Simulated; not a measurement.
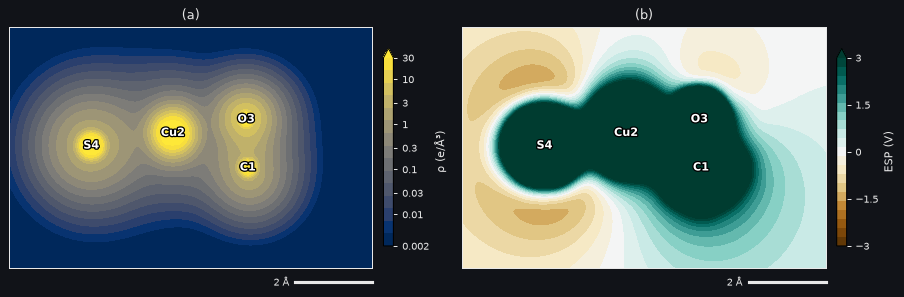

Figure 1: CH3CuOS. (a) electron density; (b) molecular electrostatic potential on the plane of atoms C1, Cu2 and O3.

Geometry: B3LYP-D3(BJ)/def2-SVP.

All numbers below come from an electronic-structure code, isolated molecule in a Gaussian basis; Kohn-Sham density functional theory, functional PBE0.

The calculation's input:

```
crystal:
  periodic: [false, false, false]
  atoms:
    - symbol: C
      position_ang: [-3.705818, -0.178038, 0.059642]
    - symbol: Cu
      position_ang: [-1.804973, -0.147396, 1.040749]
    - symbol: O
      position_ang: [-3.641634, -0.718304, 1.186892]
    - symbol: S
      position_ang: [0.251987, 0.424514, 0.920598]
    - symbol: H
      position_ang: [0.042752, 1.626501, 1.513605]
    - symbol: H
      position_ang: [-4.047480, 0.872173, -0.059131]
    - symbol: H
      position_ang: [-3.595982, -0.771614, -0.872660]
basis:
  gaussian: {orbitals: def2-TZVPD}
hamiltonian: {xc: {name: PBE0}}
output: {forces: true, orbitals: {seedname: orbitals}}
```

Launched as:

```sh
dft run input.yaml --threads 2 --pin off --max-ram 4350MiB --events-out events.jsonl --progress --plain --runs-dir runs
```

Read the bonding off the picture.

Answer. The plane passes through C, Cu, O and S nuclei.
C–O (1.25 Å): ρ is about 3 e/Å³ halfway.
Cu–O (1.93 Å): the density is about 0.6 e/Å³ at the midpoint.
Cu–S (2.14 Å): ρ at the midpoint is about 0.71 e/Å³.
C–Cu (2.14 Å): ρ is about 0.46 e/Å³ halfway.
Outside the dense part of the molecule the potential is most negative (−1.4 V) near S4.

The run behind this (7 atoms in its input) took 4.2 s of wall time on 2 threads of Intel Xeon 6975P-C (Granite Rapids). The host was shared with other jobs. The program was a development build.
